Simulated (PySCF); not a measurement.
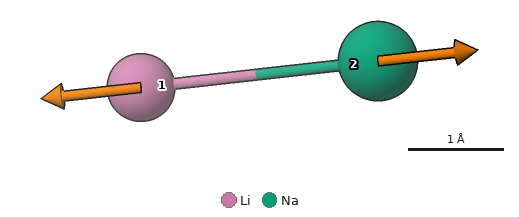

This is a relaxation of NaLi. The starting structure is drawn; orange arrows show the displacements, magnified 5 times. The two geometries are superimposed by the best rigid fit.

Style: ball-and-stick. Shown at a tilt.

The start comes from GFN2-xTB.

Computed with PBE0-D3(BJ)/def2-SVP geometry optimisation, gas phase (PySCF). 

**What happened in the run?**

The largest moves after the best rigid fit, 0.22 Å, are those of Li1 and Na2. Largest moves by element: Li 0.22 Å, Na 0.22 Å. Some distances before and after: Li1–Na2 2.541 → 2.975 Å. Over 5 geometry steps the energy falls by 0.145 eV. Largest force component: 0.76 eV/Å at the start, 0.00026 eV/Å at the end.

Timing: the PBE0-D3(BJ)/def2-SVP geometry optimisation behind this (2 atoms in its input) took 2 s on one thread (processor not recorded).
